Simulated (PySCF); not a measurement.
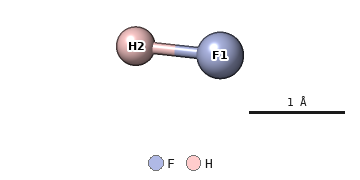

*The input geometry (ball-and-stick view, seen at a tilt; atoms are numbered from 1 in the order of the input).*

Bond lengths as drawn: F–H 0.92 Å.

**Frequency calculation, with input and output: HF**

HF, computed with RKS PBE0-D4/def2-TZVP, density fitting (PySCF 2.14.0).

The geometry comes from this level: PBE0-D4/def2-TZVP.

### Input file
```python
import json, numpy as np
from pyscf import gto, scf, dft, mp, cc
EV, BOHR = 27.211386245988, 0.529177210903
mol = gto.M(atom="""
F 1.783990 -1.222880 1.447007
H 1.850161 -0.560667 0.811714
""", basis="def2-tzvp", charge=0, spin=0, max_memory=8670, verbose=0)
def mean_field(mol, dm=None):
    mf = dft.RKS(mol, xc="pbe0").density_fit()
    mf.conv_tol = 1e-9; mf.grids.level = 4
    mf.kernel(dm0=dm)
    if not mf.converged: mf = mf.newton().run(mf.mo_coeff, mf.mo_occ)
    assert mf.converged
    return mf
def d4(mol):
    from pyscf.dispersion.dftd4 import DFTD4Dispersion
    real = gto.M(atom=[(mol.atom_pure_symbol(i), mol.atom_coord(i)) for i in range(2)], unit='B', charge=mol.charge, spin=None, basis='def2-svp', verbose=0)
    r = DFTD4Dispersion(real, xc="pbe0", atm=True).get_dispersion(grad=True); return r["energy"], r["gradient"]
def energy_and_gradient(mol, dm=None):
    mf = mean_field(mol, dm); e, g = d4(mol)
    return mf, (mf.e_tot + e) * EV, (mf.nuc_grad_method().kernel()[:2] + g) * EV / BOHR
out = {}
from pyscf.hessian import thermo
mf = mean_field(mol); n = mol.natm; h = mf.Hessian().kernel(); x0 = mol.atom_coords()
for i in range(n):
    for a in range(3):
        g = []
        for s in (1, -1):
            x = x0.copy(); x[i, a] += s * 0.005; g.append(d4(mol.set_geom_(x, unit='B', inplace=False))[1])
        h[i, :, a, :] += (g[0] - g[1]) / 0.01
for i in range(n): h[i, i] -= h[i].sum(0)  # translational sum rule: the analytic Hessian lacks the grid's response
w = thermo.harmonic_analysis(mol, h, imaginary_freq=False)['freq_wavenumber']; r = w[w > 0] * 1.239842e-4; T = [298.15, 498.15, 698.15, 898.15]
print("Vibrations: " + " ".join(f"{a:.2f}" for a in w) + f" cm⁻¹, zero-point energy {r.sum() / 2:.6f} eV")
A = [r.sum() / 2 + 8.617333e-5 * t * np.log(1 - np.exp(-r / 8.617333e-5 / t)).sum() for t in T]
out.update(energy=(mf.e_tot + d4(mol)[0]) * EV, converged=True, hessian=(h.transpose(0, 2, 1, 3).reshape(3 * n, -1) * EV / BOHR**2).round(5).tolist(), temperatures=T, free_energy=A)
out['s2'] = mf.spin_square()[0]; out['nelec'] = mol.nelec
print(f"Total energy {out['energy']:.6f} eV, <S^2> {out['s2']:.4f}")
json.dump(out, open("out.json", "w"), default=float)
```

Launch command:
```bash
OMP_NUM_THREADS=4 python run.py
```

### Log
```
Vibrations: 4152.11 cm⁻¹, zero-point energy 0.257398 eV
Total energy -2731.803862 eV, <S^2> 0.0000
```

### Results in brief

| quantity | value |
| --- | --- |
| outcome | converged |
| total energy | −2731.8039 eV |
| hardware | 4 threads of Arm Neoverse V2, 23 GiB of memory available, shared host |
| wall time | 2 s (CPU time 4.9 s) |
| peak memory | 0.42 GiB |
